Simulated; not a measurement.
**Run report: CH$_{6}$OSi, molecular dynamics (part 1 of 3)**

The run: molecular dynamics of CH$_{6}$OSi. Method and program: RKS B3LYP/6-31G*.

It belongs to a series of runs on one base structure; here: dynamics from the highest image of the converged band.

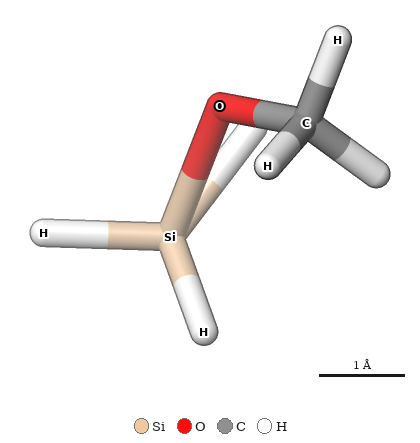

*The structure as given in the input (stick view, seen at a tilt).*

Bond lengths as drawn: C–H 1.09 to 1.10 Å, C–O 1.43 Å, H–Si 1.50 to 1.64 Å and O–Si 1.91 Å.

The input
```yaml
crystal:
  periodic: [false, false, false]
  atoms:
    - { symbol: Si, position_ang: [0.152426, 0.016122, -0.387004] }
    - { symbol: O, position_ang: [0.671465, 0.278015, 1.431969] }
    - { symbol: C, position_ang: [-0.042196, -0.454056, 2.43697] }
    - { symbol: H, position_ang: [-0.129772, -1.516776, 2.173842] }
    - { symbol: H, position_ang: [0.497941, -0.360204, 3.383099] }
    - { symbol: H, position_ang: [-1.048133, -0.03151, 2.537285] }
    - { symbol: H, position_ang: [1.352186, -0.452672, 0.631212] }
    - { symbol: H, position_ang: [-0.085112, 1.411077, -0.884151] }
    - { symbol: H, position_ang: [-1.238905, -0.533996, -0.244521] }
basis:
  gaussian: { orbitals: "6-31G*" }
hamiltonian:
  xc: b3lyp
md:
  timestep: 0.5
  n_steps: 200
  ensemble: nve
  temperature: 100.0
  initial_velocities: maxwell_boltzmann
  seed: 7718
```

Hardware: 1 thread of Arm Neoverse V1, 24 GiB of memory available, shared host.

Command:
```bash
dft run input.yaml --threads 1 --pin off --max-ram 2048MiB --backend cpu --events-out ev --progress --plain --runs-dir out
```

Log
```
Engine: dft, aarch64-unknown-linux-gnu
Functional definition: B3LYP
  parameter a0 = 0.2
  parameter ax = 0.72
  parameter ac = 0.81
  exchange = (1 - a0 - ax)*slater_x + ax*b88_x + a0*exact_x
  correlation = (1 - ac)*vwn_rpa_c + ac*lyp_c
683 factors; integrals over basis functions are off by at most 6.0e-4 eV
mean field evaluation 1: about -11052.9442 eV, gradient 4.3e1 eV
mean field evaluation 2: about -11039.3605 eV, gradient 9.1e1 eV
mean field evaluation 4: about -11056.6683 eV, gradient 4.5e0 eV
mean field evaluation 8: about -11056.7206 eV, gradient 4.4e-2 eV
mean field -11056.72059151 eV, -406.3269872235 hartree, gradient 7.3e-6 eV, S^2 0.000000; 0 other end points of the search recorded, 0 dependent functions left out
the calculation of the forces begins
reference -11056.72080089 eV, -406.3269949181 hartree; 17, 17 occupied and 44, 44 virtual orbitals, 683 factors
md step     0: t =     0.00 fs  T =   100.0 K  F+E_penalty+E_count = -11056.72059151 eV  E_kin = 0.090482 eV  conserved = -11056.63010951 eV  (25 SCF iters)
these checks for a lower state are left out or cut short: starts, cluster_reference, orbital_swaps, neighbouring_geometries, increment
683 factors; integrals over basis functions are off by at most 6.0e-4 eV
mean field evaluation 16: about -11056.7057 eV, gradient 4.9e-1 eV
mean field -11056.71785159 eV, -406.3268865336 hartree, gradient 1.0e-5 eV, S^2 0.000000; 0 other end points of the search recorded, 0 dependent functions left out
the calculation of the forces begins
reference -11056.71806085 eV, -406.3268942236 hartree; 17, 17 occupied and 44, 44 virtual orbitals, 683 factors
md step     1: t =     0.50 fs  T =    97.0 K  F+E_penalty+E_count = -11056.71785159 eV  E_kin = 0.087773 eV  conserved = -11056.63007903 eV  (23 SCF iters)
[... from here on the SCF iterations and repeated set-up lines of each step are left out, up to the last step ...]
md step     2: t =     1.00 fs  T =    88.8 K  F+E_penalty+E_count = -11056.71031928 eV  E_kin = 0.080374 eV  conserved = -11056.62994552 eV  (23 SCF iters)
md step     3: t =     1.50 fs  T =    77.8 K  F+E_penalty+E_count = -11056.70016215 eV  E_kin = 0.070415 eV  conserved = -11056.62974669 eV  (23 SCF iters)
md step     4: t =     2.00 fs  T =    67.4 K  F+E_penalty+E_count = -11056.69052087 eV  E_kin = 0.060964 eV  conserved = -11056.62955677 eV  (24 SCF iters)
md step     5: t =     2.50 fs  T =    60.7 K  F+E_penalty+E_count = -11056.68436096 eV  E_kin = 0.054907 eV  conserved = -11056.62945372 eV  (23 SCF iters)
md step     6: t =     3.00 fs  T =    59.5 K  F+E_penalty+E_count = -11056.68329033 eV  E_kin = 0.053815 eV  conserved = -11056.62947539 eV  (23 SCF iters)
md step     7: t =     3.50 fs  T =    63.4 K  F+E_penalty+E_count = -11056.68698870 eV  E_kin = 0.057392 eV  conserved = -11056.62959681 eV  (22 SCF iters)
md step     8: t =     4.00 fs  T =    70.5 K  F+E_penalty+E_count = -11056.69358013 eV  E_kin = 0.063833 eV  conserved = -11056.62974723 eV  (24 SCF iters)
md step     9: t =     4.50 fs  T =    78.3 K  F+E_penalty+E_count = -11056.70070172 eV  E_kin = 0.070849 eV  conserved = -11056.62985245 eV  (24 SCF iters)
md step    10: t =     5.00 fs  T =    84.9 K  F+E_penalty+E_count = -11056.70664871 eV  E_kin = 0.076779 eV  conserved = -11056.62986928 eV  (24 SCF iters)
md step    11: t =     5.50 fs  T =    89.8 K  F+E_penalty+E_count = -11056.71106567 eV  E_kin = 0.081270 eV  conserved = -11056.62979572 eV  (26 SCF iters)
md step    12: t =     6.00 fs  T =    94.3 K  F+E_penalty+E_count = -11056.71501923 eV  E_kin = 0.085361 eV  conserved = -11056.62965832 eV  (25 SCF iters)
md step    13: t =     6.50 fs  T =   100.7 K  F+E_penalty+E_count = -11056.72061746 eV  E_kin = 0.091124 eV  conserved = -11056.62949321 eV  (26 SCF iters)
md step    14: t =     7.00 fs  T =   111.8 K  F+E_penalty+E_count = -11056.73045315 eV  E_kin = 0.101120 eV  conserved = -11056.62933306 eV  (25 SCF iters)
md step    15: t =     7.50 fs  T =   130.3 K  F+E_penalty+E_count = -11056.74708741 eV  E_kin = 0.117887 eV  conserved = -11056.62920036 eV  (26 SCF iters)
md step    16: t =     8.00 fs  T =   158.7 K  F+E_penalty+E_count = -11056.77268412 eV  E_kin = 0.143577 eV  conserved = -11056.62910714 eV  (26 SCF iters)
md step    17: t =     8.50 fs  T =   198.7 K  F+E_penalty+E_count = -11056.80881749 eV  E_kin = 0.179762 eV  conserved = -11056.62905523 eV  (27 SCF iters)
md step    18: t =     9.00 fs  T =   251.3 K  F+E_penalty+E_count = -11056.85644395 eV  E_kin = 0.227405 eV  conserved = -11056.62903858 eV  (27 SCF iters)
md step    19: t =     9.50 fs  T =   317.2 K  F+E_penalty+E_count = -11056.91601856 eV  E_kin = 0.286976 eV  conserved = -11056.62904265 eV  (27 SCF iters)
md step    20: t =    10.00 fs  T =   396.4 K  F+E_penalty+E_count = -11056.98775069 eV  E_kin = 0.358705 eV  conserved = -11056.62904548 eV  (27 SCF iters)
md step    21: t =    10.50 fs  T =   489.6 K  F+E_penalty+E_count = -11057.07197698 eV  E_kin = 0.442956 eV  conserved = -11056.62902130 eV  (27 SCF iters)
md step    22: t =    11.00 fs  T =   597.5 K  F+E_penalty+E_count = -11057.16958104 eV  E_kin = 0.540631 eV  conserved = -11056.62894992 eV  (26 SCF iters)
md step    23: t =    11.50 fs  T =   722.2 K  F+E_penalty+E_count = -11057.28230308 eV  E_kin = 0.653471 eV  conserved = -11056.62883257 eV  (26 SCF iters)
md step    24: t =    12.00 fs  T =   866.5 K  F+E_penalty+E_count = -11057.41270098 eV  E_kin = 0.783993 eV  conserved = -11056.62870822 eV  (25 SCF iters)
md step    25: t =    12.50 fs  T =  1033.2 K  F+E_penalty+E_count = -11057.56353255 eV  E_kin = 0.934877 eV  conserved = -11056.62865532 eV  (25 SCF iters)
md step    26: t =    13.00 fs  T =  1224.3 K  F+E_penalty+E_count = -11057.73654902 eV  E_kin = 1.107780 eV  conserved = -11056.62876912 eV  (29 SCF iters)
md step    27: t =    13.50 fs  T =  1438.9 K  F+E_penalty+E_count = -11057.93106191 eV  E_kin = 1.301944 eV  conserved = -11056.62911777 eV  (28 SCF iters)
md step    28: t =    14.00 fs  T =  1672.4 K  F+E_penalty+E_count = -11058.14293681 eV  E_kin = 1.513236 eV  conserved = -11056.62970067 eV  (26 SCF iters)
md step    29: t =    14.50 fs  T =  1916.6 K  F+E_penalty+E_count = -11058.36459309 eV  E_kin = 1.734148 eV  conserved = -11056.63044558 eV  (25 SCF iters)
md step    30: t =    15.00 fs  T =  2160.5 K  F+E_penalty+E_count = -11058.58606196 eV  E_kin = 1.954822 eV  conserved = -11056.63123971 eV  (24 SCF iters)
md step    31: t =    15.50 fs  T =  2392.4 K  F+E_penalty+E_count = -11058.79663537 eV  E_kin = 2.164658 eV  conserved = -11056.63197735 eV  (24 SCF iters)
md step    32: t =    16.00 fs  T =  2601.5 K  F+E_penalty+E_count = -11058.98645205 eV  E_kin = 2.353868 eV  conserved = -11056.63258426 eV  (25 SCF iters)
md step    33: t =    16.50 fs  T =  2779.1 K  F+E_penalty+E_count = -11059.14759852 eV  E_kin = 2.514570 eV  conserved = -11056.63302859 eV  (24 SCF iters)
md step    34: t =    17.00 fs  T =  2919.2 K  F+E_penalty+E_count = -11059.27461368 eV  E_kin = 2.641317 eV  conserved = -11056.63329707 eV  (25 SCF iters)
md step    35: t =    17.50 fs  T =  3018.5 K  F+E_penalty+E_count = -11059.36460654 eV  E_kin = 2.731210 eV  conserved = -11056.63339630 eV  (24 SCF iters)
md step    36: t =    18.00 fs  T =  3076.6 K  F+E_penalty+E_count = -11059.41707845 eV  E_kin = 2.783730 eV  conserved = -11056.63334802 eV  (24 SCF iters)
md step    37: t =    18.50 fs  T =  3094.9 K  F+E_penalty+E_count = -11059.43351023 eV  E_kin = 2.800322 eV  conserved = -11056.63318800 eV  (23 SCF iters)
md step    38: t =    19.00 fs  T =  3076.7 K  F+E_penalty+E_count = -11059.41678704 eV  E_kin = 2.783831 eV  conserved = -11056.63295650 eV  (24 SCF iters)
md step    39: t =    19.50 fs  T =  3025.9 K  F+E_penalty+E_count = -11059.37057546 eV  E_kin = 2.737881 eV  conserved = -11056.63269468 eV  (24 SCF iters)
md step    40: t =    20.00 fs  T =  2946.8 K  F+E_penalty+E_count = -11059.29874751 eV  E_kin = 2.666316 eV  conserved = -11056.63243146 eV  (24 SCF iters)
md step    41: t =    20.50 fs  T =  2843.5 K  F+E_penalty+E_count = -11059.20500295 eV  E_kin = 2.572823 eV  conserved = -11056.63217990 eV  (24 SCF iters)
md step    42: t =    21.00 fs  T =  2719.7 K  F+E_penalty+E_count = -11059.09276420 eV  E_kin = 2.460833 eV  conserved = -11056.63193111 eV  (25 SCF iters)
md step    43: t =    21.50 fs  T =  2579.2 K  F+E_penalty+E_count = -11058.96538077 eV  E_kin = 2.333719 eV  conserved = -11056.63166178 eV  (24 SCF iters)
md step    44: t =    22.00 fs  T =  2426.1 K  F+E_penalty+E_count = -11058.82653786 eV  E_kin = 2.195190 eV  conserved = -11056.63134792 eV  (24 SCF iters)
md step    45: t =    22.50 fs  T =  2265.3 K  F+E_penalty+E_count = -11058.68063443 eV  E_kin = 2.049647 eV  conserved = -11056.63098716 eV  (24 SCF iters)
md step    46: t =    23.00 fs  T =  2102.3 K  F+E_penalty+E_count = -11058.53281735 eV  E_kin = 1.902204 eV  conserved = -11056.63061287 eV  (24 SCF iters)
md step    47: t =    23.50 fs  T =  1943.1 K  F+E_penalty+E_count = -11058.38844689 eV  E_kin = 1.758154 eV  conserved = -11056.63029243 eV  (24 SCF iters)
md step    48: t =    24.00 fs  T =  1792.6 K  F+E_penalty+E_count = -11058.25207397 eV  E_kin = 1.621981 eV  conserved = -11056.63009333 eV  (25 SCF iters)
md step    49: t =    24.50 fs  T =  1653.8 K  F+E_penalty+E_count = -11058.12643384 eV  E_kin = 1.496395 eV  conserved = -11056.63003928 eV  (24 SCF iters)
md step    50: t =    25.00 fs  T =  1527.4 K  F+E_penalty+E_count = -11058.01209811 eV  E_kin = 1.382009 eV  conserved = -11056.63008897 eV  (25 SCF iters)
md step    51: t =    25.50 fs  T =  1412.4 K  F+E_penalty+E_count = -11057.90809392 eV  E_kin = 1.277936 eV  conserved = -11056.63015830 eV  (24 SCF iters)
md step    52: t =    26.00 fs  T =  1307.5 K  F+E_penalty+E_count = -11057.81318437 eV  E_kin = 1.183021 eV  conserved = -11056.63016376 eV  (24 SCF iters)
md step    53: t =    26.50 fs  T =  1212.5 K  F+E_penalty+E_count = -11057.72713840 eV  E_kin = 1.097077 eV  conserved = -11056.63006178 eV  (24 SCF iters)
md step    54: t =    27.00 fs  T =  1129.0 K  F+E_penalty+E_count = -11057.65141041 eV  E_kin = 1.021551 eV  conserved = -11056.62985962 eV  (24 SCF iters)
md step    55: t =    27.50 fs  T =  1060.4 K  F+E_penalty+E_count = -11057.58905716 eV  E_kin = 0.959456 eV  conserved = -11056.62960097 eV  (24 SCF iters)
md step    56: t =    28.00 fs  T =  1011.0 K  F+E_penalty+E_count = -11057.54407708 eV  E_kin = 0.914732 eV  conserved = -11056.62934540 eV  (25 SCF iters)
md step    57: t =    28.50 fs  T =   985.1 K  F+E_penalty+E_count = -11057.52048009 eV  E_kin = 0.891327 eV  conserved = -11056.62915318 eV  (24 SCF iters)
md step    58: t =    29.00 fs  T =   986.1 K  F+E_penalty+E_count = -11057.52134229 eV  E_kin = 0.892265 eV  conserved = -11056.62907727 eV  (24 SCF iters)
md step    59: t =    29.50 fs  T =  1015.5 K  F+E_penalty+E_count = -11057.54798934 eV  E_kin = 0.918831 eV  conserved = -11056.62915836 eV  (24 SCF iters)
md step    60: t =    30.00 fs  T =  1072.0 K  F+E_penalty+E_count = -11057.59937609 eV  E_kin = 0.969950 eV  conserved = -11056.62942568 eV  (24 SCF iters)
md step    61: t =    30.50 fs  T =  1151.4 K  F+E_penalty+E_count = -11057.67168249 eV  E_kin = 1.041786 eV  conserved = -11056.62989609 eV  (25 SCF iters)
md step    62: t =    31.00 fs  T =  1246.2 K  F+E_penalty+E_count = -11057.75815033 eV  E_kin = 1.127582 eV  conserved = -11056.63056812 eV  (24 SCF iters)
md step    63: t =    31.50 fs  T =  1345.9 K  F+E_penalty+E_count = -11057.84923062 eV  E_kin = 1.217816 eV  conserved = -11056.63141428 eV  (25 SCF iters)
md step    64: t =    32.00 fs  T =  1437.6 K  F+E_penalty+E_count = -11057.93316625 eV  E_kin = 1.300800 eV  conserved = -11056.63236646 eV  (25 SCF iters)
md step    65: t =    32.50 fs  T =  1507.4 K  F+E_penalty+E_count = -11057.99721623 eV  E_kin = 1.363924 eV  conserved = -11056.63329205 eV  (24 SCF iters)
md step    66: t =    33.00 fs  T =  1542.7 K  F+E_penalty+E_count = -11058.02982346 eV  E_kin = 1.395851 eV  conserved = -11056.63397212 eV  (24 SCF iters)
md step    67: t =    33.50 fs  T =  1536.1 K  F+E_penalty+E_count = -11058.02397518 eV  E_kin = 1.389873 eV  conserved = -11056.63410244 eV  (23 SCF iters)
md step    68: t =    34.00 fs  T =  1490.0 K  F+E_penalty+E_count = -11057.98158686 eV  E_kin = 1.348212 eV  conserved = -11056.63337485 eV  (24 SCF iters)
md step    69: t =    34.50 fs  T =  1421.0 K  F+E_penalty+E_count = -11057.91747663 eV  E_kin = 1.285757 eV  conserved = -11056.63171976 eV  (24 SCF iters)
md step    70: t =    35.00 fs  T =  1359.2 K  F+E_penalty+E_count = -11057.85943333 eV  E_kin = 1.229822 eV  conserved = -11056.62961175 eV  (24 SCF iters)
md step    71: t =    35.50 fs  T =  1339.8 K  F+E_penalty+E_count = -11057.84034617 eV  E_kin = 1.212246 eV  conserved = -11056.62809988 eV  (24 SCF iters)
md step    72: t =    36.00 fs  T =  1386.5 K  F+E_penalty+E_count = -11057.88276517 eV  E_kin = 1.254577 eV  conserved = -11056.62818847 eV  (25 SCF iters)
md step    73: t =    36.50 fs  T =  1497.5 K  F+E_penalty+E_count = -11057.98490934 eV  E_kin = 1.354949 eV  conserved = -11056.62995994 eV  (24 SCF iters)
md step    74: t =    37.00 fs  T =  1643.9 K  F+E_penalty+E_count = -11058.11990918 eV  E_kin = 1.487471 eV  conserved = -11056.63243841 eV  (24 SCF iters)
md step    75: t =    37.50 fs  T =  1785.4 K  F+E_penalty+E_count = -11058.24984330 eV  E_kin = 1.615441 eV  conserved = -11056.63440227 eV  (24 SCF iters)
md step    76: t =    38.00 fs  T =  1887.9 K  F+E_penalty+E_count = -11058.34343091 eV  E_kin = 1.708210 eV  conserved = -11056.63522061 eV  (24 SCF iters)
md step    77: t =    38.50 fs  T =  1934.9 K  F+E_penalty+E_count = -11058.38574967 eV  E_kin = 1.750777 eV  conserved = -11056.63497242 eV  (24 SCF iters)
md step    78: t =    39.00 fs  T =  1927.1 K  F+E_penalty+E_count = -11058.37774184 eV  E_kin = 1.743638 eV  conserved = -11056.63410345 eV  (24 SCF iters)
md step    79: t =    39.50 fs  T =  1875.6 K  F+E_penalty+E_count = -11058.33012271 eV  E_kin = 1.697064 eV  conserved = -11056.63305833 eV  (23 SCF iters)
md step    80: t =    40.00 fs  T =  1795.6 K  F+E_penalty+E_count = -11058.25686880 eV  E_kin = 1.624736 eV  conserved = -11056.63213328 eV  (23 SCF iters)
md step    81: t =    40.50 fs  T =  1701.2 K  F+E_penalty+E_count = -11058.17074729 eV  E_kin = 1.539287 eV  conserved = -11056.63146074 eV  (24 SCF iters)
md step    82: t =    41.00 fs  T =  1602.7 K  F+E_penalty+E_count = -11058.08120399 eV  E_kin = 1.450150 eV  conserved = -11056.63105371 eV  (23 SCF iters)
md step    83: t =    41.50 fs  T =  1506.6 K  F+E_penalty+E_count = -11057.99405365 eV  E_kin = 1.363201 eV  conserved = -11056.63085304 eV  (25 SCF iters)
md step    84: t =    42.00 fs  T =  1416.4 K  F+E_penalty+E_count = -11057.91232986 eV  E_kin = 1.281577 eV  conserved = -11056.63075296 eV  (24 SCF iters)
md step    85: t =    42.50 fs  T =  1334.2 K  F+E_penalty+E_count = -11057.83783936 eV  E_kin = 1.207210 eV  conserved = -11056.63062943 eV  (24 SCF iters)
md step    86: t =    43.00 fs  T =  1262.8 K  F+E_penalty+E_count = -11057.77300059 eV  E_kin = 1.142633 eV  conserved = -11056.63036735 eV  (24 SCF iters)
md step    87: t =    43.50 fs  T =  1207.5 K  F+E_penalty+E_count = -11057.72248814 eV  E_kin = 1.092584 eV  conserved = -11056.62990419 eV  (25 SCF iters)
md step    88: t =    44.00 fs  T =  1176.8 K  F+E_penalty+E_count = -11057.69403459 eV  E_kin = 1.064761 eV  conserved = -11056.62927396 eV  (25 SCF iters)
md step    89: t =    44.50 fs  T =  1181.6 K  F+E_penalty+E_count = -11057.69776198 eV  E_kin = 1.069137 eV  conserved = -11056.62862492 eV  (25 SCF iters)
```

Cost: the B3LYP/6-31G* dynamics run behind this (9 atoms in its input) took 7.3 min of wall time on one thread of Arm Neoverse V1. The machine was shared, so the time is rough. The program was a development build.
